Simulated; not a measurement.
Nb2Sr6Ti8O24: single-point calculation (part 1 of 2)

- system: Nb2Sr6Ti8O24 (defect cell, 40 atoms in the cell)
- method: DFT, HSE06, PAW, plane waves (unnamed code)

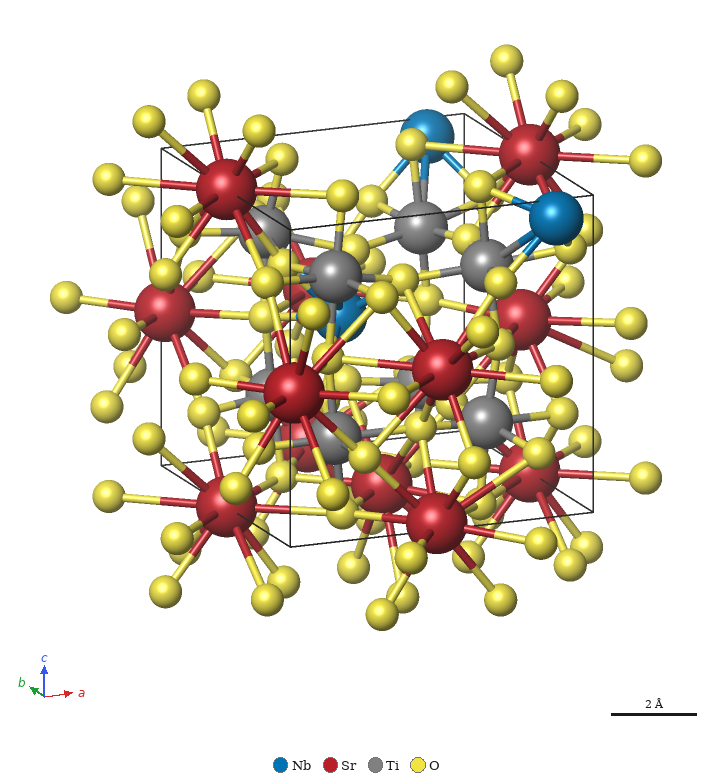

Figure 1. The structure as given in the input (ball-and-stick view of the cell of the calculation, seen slightly off an axis; bonded neighbours outside the cell are drawn too). An atom can appear more than once, as a periodic image.

The input
```yaml
crystal:
  lattice:
    - [7.782821, 0.000000, 0.000000]
    - [0.000000, 7.782821, 0.000000]
    - [0.000000, 0.000000, 7.782821]
  atoms:
    - { symbol: Nb, position: [0.877962, 0.000498, 0.940716] }
    - { symbol: Nb, position: [0.375016, 0.495058, 0.560101] }
    - { symbol: Sr, position: [0.012207, 0.999572, 0.484937] }
    - { symbol: Sr, position: [0.003031, 0.499772, 0.998761] }
    - { symbol: Sr, position: [0.974584, 0.501425, 0.480905] }
    - { symbol: Sr, position: [0.482488, 0.998144, 0.022568] }
    - { symbol: Sr, position: [0.502802, 0.000296, 0.503856] }
    - { symbol: Sr, position: [0.515311, 0.500270, 0.011380] }
    - { symbol: Ti, position: [0.252273, 0.247511, 0.252906] }
    - { symbol: Ti, position: [0.254912, 0.249483, 0.761401] }
    - { symbol: Ti, position: [0.259655, 0.748126, 0.260268] }
    - { symbol: Ti, position: [0.242529, 0.767303, 0.770156] }
    - { symbol: Ti, position: [0.752072, 0.248560, 0.246836] }
    - { symbol: Ti, position: [0.755954, 0.251088, 0.740018] }
    - { symbol: Ti, position: [0.757373, 0.749122, 0.244151] }
    - { symbol: Ti, position: [0.746600, 0.739057, 0.735414] }
    - { symbol: O, position: [0.288036, 0.270985, 0.006405] }
    - { symbol: O, position: [0.232730, 0.253004, 0.504926] }
    - { symbol: O, position: [0.281529, 0.725097, 0.005366] }
    - { symbol: O, position: [0.231149, 0.738991, 0.510453] }
    - { symbol: O, position: [0.729374, 0.241649, 0.994525] }
    - { symbol: O, position: [0.785895, 0.232025, 0.493740] }
    - { symbol: O, position: [0.726892, 0.763714, 0.993165] }
    - { symbol: O, position: [0.781147, 0.772124, 0.495667] }
    - { symbol: O, position: [0.019543, 0.287873, 0.235628] }
    - { symbol: O, position: [0.003059, 0.185841, 0.785494] }
    - { symbol: O, position: [0.018700, 0.714059, 0.237231] }
    - { symbol: O, position: [0.996101, 0.808146, 0.784914] }
    - { symbol: O, position: [0.518885, 0.210935, 0.266594] }
    - { symbol: O, position: [0.503275, 0.310926, 0.707343] }
    - { symbol: O, position: [0.516107, 0.786238, 0.264520] }
    - { symbol: O, position: [0.496442, 0.675822, 0.707580] }
    - { symbol: O, position: [0.245614, 0.998955, 0.256765] }
    - { symbol: O, position: [0.302101, 0.997918, 0.754925] }
    - { symbol: O, position: [0.322006, 0.497353, 0.298687] }
    - { symbol: O, position: [0.191128, 0.500116, 0.739845] }
    - { symbol: O, position: [0.820595, 0.000051, 0.204704] }
    - { symbol: O, position: [0.693734, 0.998840, 0.757558] }
    - { symbol: O, position: [0.746731, 0.500619, 0.240406] }
    - { symbol: O, position: [0.800965, 0.500164, 0.752287] }
  symmetry: { detect: false }
kpoints:
  mp_grid: { grid: [1, 1, 1], shift: [0.25, 0.25, 0.25] }
hamiltonian:
  xc: hse06
scf:
  occupations: { method: fermi_dirac, width: 0.01 }
output:
  forces: true
  eigenvalues: true
  populations: true
  eigenstates: { kpoints: [[0.25, 0.25, 0.25]], e_range: [-6.0, 6.0], localisation: true }
```

Machine: 1 × NVIDIA H100 80GB HBM3, 4 threads of AMD EPYC, 45 GiB of memory available, shared host.

Command:
```bash
dft run in.yaml --threads 4 --pin off --max-ram 42750MiB --runs-dir r --events-out ev --progress --plain --backend cuda --devices 0, --max-vram 37GiB
```

Log
```
Pseudopotentials: kind: paw
Functional definition: HSE06
  parameter a = 0.25
  parameter omega = 0.11/bohr
  exchange = pbe_x - a*pbe_x_sr(omega) + a*exact_x_sr(omega)
  correlation = pbe_c
Crystal: 40 atoms, lattice volume = 471.423 Å³
Basis set: ecut = 420 eV, 9171 PW (Γ), exchange–correlation on 108×108×108 points (8 copies of the dense FFT grid, shifted against one another)
Bands: 203, of which v1, the nominal top of the filled ones, is band 163 counted from 1 (162 counted from 0)
Symmetry: 1 space group operations
k-points: 1
Non-local potential: Nb, projectors of the file, l = 0: 3, l = 1: 2, l = 2: 2, l = 3: 1
Non-local potential: Sr, projectors of the file, l = 0: 3, l = 1: 2, l = 2: 2
Non-local potential: Ti, projectors of the file, l = 0: 3, l = 1: 2, l = 2: 3, l = 3: 1
Non-local potential: O, projectors of the file, l = 0: 2, l = 1: 2, l = 2: 1
PAW form: soft (Blöchl's): semilocal exchange-correlation on the pseudo side does not see the compensation charge
PAW frozen core: Nb, regenerated for the run's functional, and the local potential with it (the file was generated under x = pbe(κ = 0.804, μ = 0.2195149727645171), c = pbe(β = 0.06672455060314922))
PAW frozen core: Sr, regenerated for the run's functional, and the local potential with it (the file was generated under x = pbe(κ = 0.804, μ = 0.2195149727645171), c = pbe(β = 0.06672455060314922))
PAW frozen core: Ti, regenerated for the run's functional, and the local potential with it (the file was generated under x = pbe(κ = 0.804, μ = 0.2195149727645171), c = pbe(β = 0.06672455060314922))
PAW frozen core: O, regenerated for the run's functional, and the local potential with it (the file was generated under x = pbe(κ = 0.804, μ = 0.2195149727645171), c = pbe(β = 0.06672455060314922))
PAW one-centre angular grid: Nb, 590 points (default); XC on 64 Gauss nodes
PAW one-centre angular grid: Sr, 110 points (default); XC on 64 Gauss nodes
PAW one-centre angular grid: Ti, 590 points (default); XC on 64 Gauss nodes
PAW one-centre angular grid: O, 110 points (default); XC on 96 Gauss nodes
Initial density: superposition of atomic densities (neutral atoms: chi_scale 0, normalization atom), corrected by the library's trained network
Initial wavefunctions: pseudopotential atomic-orbital guess
Functional: x = pbe(κ = 0.804, μ = 0.2195149727645171), c = pbe(β = 0.06672455060314922), warm-up for x = pbe(κ = 0.804, μ = 0.2195149727645171) + 0.25 (exact − pbe) at short range (hse, ω = 0.20786987370883472 Å⁻¹), c = pbe(β = 0.06672455060314922); HSE06 as pw.x's `hse` composes it (authors' and Libxc's form: `xc: wpbeh`)
SCF iter   1: F=—  HF=-64043.263372 eV  |F-HF|=—  |Δ(HF+E_count)|=         —  Δρ=1.10e-2  dr2=1.06e0  ethr=1.77e-3  ⟨swp⟩=6.0  Hψ=901  notcnv=0
preconditioner: auto → none  [insulator: Δε(μ)=0.237 eV  Ē_g=11.594 eV  σ=0.010 eV  W_gap=1.00  n_scr=146 (ndim 8)  ℏωp=26.2 eV  f_vac=0.014  D(μ)=0.00/eV (n_scr^D=0)]
SCF iter   2: F=—  HF=-64046.199846 eV  |F-HF|=—  |Δ(HF+E_count)|=    2.94e0  Δρ=5.25e-2  dr2=4.90e1  ethr=3.24e-4  ⟨swp⟩=8.0  Hψ=631  notcnv=0  recentre
SCF iter   3: F=—  HF=-64043.239771 eV  |F-HF|=—  |Δ(HF+E_count)|=    2.96e0  Δρ=9.19e-3  dr2=5.92e-1  ethr=3.24e-4  ⟨swp⟩=7.0  Hψ=628  notcnv=0
SCF iter   4: F=—  HF=-64043.202808 eV  |F-HF|=—  |Δ(HF+E_count)|=   3.70e-2  Δρ=5.62e-3  dr2=1.34e-1  ethr=1.82e-4  ⟨swp⟩=5.0  Hψ=421  notcnv=0  defer=6
SCF iter   5: F=—  HF=-64043.196874 eV  |F-HF|=—  |Δ(HF+E_count)|=   5.93e-3  Δρ=4.49e-3  dr2=9.28e-2  ethr=4.12e-5  ⟨swp⟩=5.0  Hψ=470  notcnv=0  defer=14
SCF iter   6: F=—  HF=-64043.195003 eV  |F-HF|=—  |Δ(HF+E_count)|=   1.87e-3  Δρ=2.93e-3  dr2=7.44e-2  ethr=2.85e-5  ⟨swp⟩=9.0  Hψ=452  notcnv=0  defer=1
SCF iter   7: F=—  HF=-64043.194602 eV  |F-HF|=—  |Δ(HF+E_count)|=   4.01e-4  Δρ=2.03e-3  dr2=4.36e-2  ethr=2.28e-5  ⟨swp⟩=6.0  Hψ=423  notcnv=0  defer=2
SCF iter   8: F=—  HF=-64043.193192 eV  |F-HF|=—  |Δ(HF+E_count)|=   1.41e-3  Δρ=1.18e-3  dr2=9.05e-3  ethr=1.34e-5  ⟨swp⟩=4.0  Hψ=416  notcnv=0  defer=3
SCF iter   9: F=—  HF=-64043.193200 eV  |F-HF|=—  |Δ(HF+E_count)|=   7.73e-6  Δρ=6.87e-4  dr2=2.18e-3  ethr=2.77e-6  ⟨swp⟩=5.0  Hψ=432  notcnv=0  defer=8
SCF iter  10: F=—  HF=-64043.193408 eV  |F-HF|=—  |Δ(HF+E_count)|=   2.08e-4  Δρ=5.46e-4  dr2=3.01e-3  ethr=6.68e-7  ⟨swp⟩=8.0  Hψ=445  notcnv=0  defer=1
SCF iter  11: F=—  HF=-64043.193352 eV  |F-HF|=—  |Δ(HF+E_count)|=   5.61e-5  Δρ=2.98e-4  dr2=7.01e-4  ethr=6.68e-7  ⟨swp⟩=4.0  Hψ=370  notcnv=0  defer=1
SCF iter  12: F=—  HF=-64043.193318 eV  |F-HF|=—  |Δ(HF+E_count)|=   3.42e-5  Δρ=1.35e-4  dr2=9.81e-5  ethr=2.15e-7  ⟨swp⟩=3.0  Hψ=373  notcnv=0
SCF iter  13: F=—  HF=-64043.193320 eV  |F-HF|=—  |Δ(HF+E_count)|=   2.36e-6  Δρ=7.77e-5  dr2=4.44e-5  ethr=3.01e-8  ⟨swp⟩=4.0  Hψ=371  notcnv=0
SCF iter  14: F=—  HF=-64043.193319 eV  |F-HF|=—  |Δ(HF+E_count)|=   1.19e-6  Δρ=4.62e-5  dr2=8.74e-6  ethr=1.36e-8  ⟨swp⟩=2.0  Hψ=367  notcnv=0
SCF iter  15: F=—  HF=-64043.193320 eV  |F-HF|=—  |Δ(HF+E_count)|=   2.48e-7  Δρ=3.86e-5  dr2=1.03e-5  ethr=2.68e-9  ⟨swp⟩=3.0  Hψ=371  notcnv=0
SCF iter  16: F=-64043.193318 eV  HF=-64043.193319 eV  |F-HF|=6.96e-7  |Δ(HF+E_count)|=   6.38e-7  Δρ=1.55e-5  dr2=1.13e-6  ethr=2.68e-9  ⟨swp⟩=2.0  Hψ=367  notcnv=0
SCF 1 stopped early in 16 iterations: F = -64043.193318 eV  dr2 = 1.13e-6
  greatest PAW one-centre occupation: 0.999 electrons in one spin orbital (limit 2), on the Ti atom at site 8 (counted from 0), in its partial waves of l = 0
Initial density: handed on by an earlier stage of this run
Initial wavefunctions: those handed on with the density
Functional: x = pbe(κ = 0.804, μ = 0.2195149727645171) + 0.25 (exact − pbe) at short range (hse, ω = 0.20786987370883472 Å⁻¹), c = pbe(β = 0.06672455060314922); HSE06 as pw.x's `hse` composes it (authors' and Libxc's form: `xc: wpbeh`)
Exchange kernel: α = 0.2500, screened, ω = 0.2079 Å⁻¹, Wigner–Seitz truncation, v(0) = 760.8953 eV·Å³, q-mesh 1×1×1, nearest image of the exchange supercell L = 7.78 Å, pair-density grid 40×40×40, without the augmentation charges, whose exchange is taken in its separable form (sized by the pseudopotential files, 54×54×54 at the most)
Frozen-core exchange: fock
```
